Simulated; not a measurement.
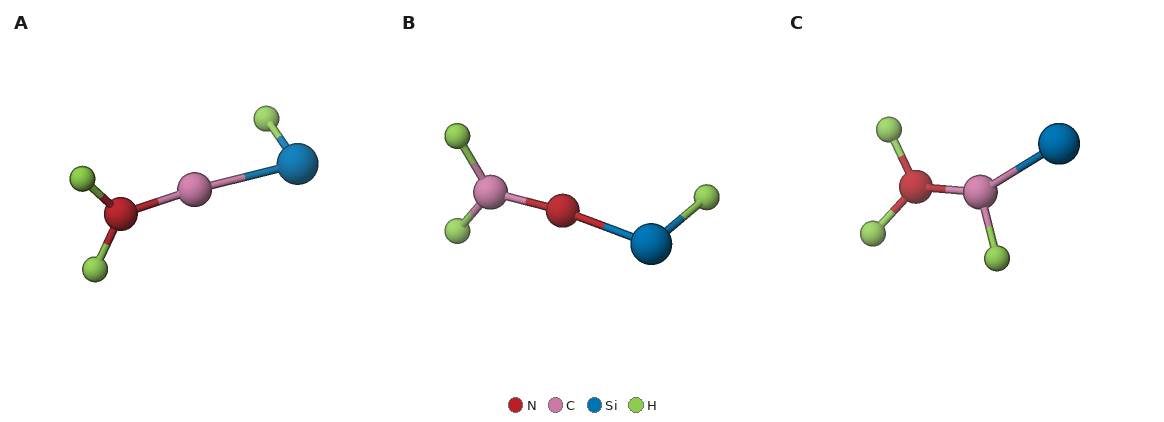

3 stationary structures of one formula. Geometries: PBE-D4/def2-SVP. Electronic energies: PBE-D4/def2-SVP, without zero-point energy. No frequency run is at hand to confirm each as a minimum.

Question: Which is lowest in energy, and by how much?

Answer: B is lowest (Cs); C lies 26.8 kcal/mol above it (C1), A lies 26.9 kcal/mol above it (Cs).

Run times: 3 timed runs behind this (inputs of 6 atoms) took 5.5 to 11 s of wall time each, on 2 threads of Arm Neoverse V2. The hosts were shared with other jobs. The program was a development build.
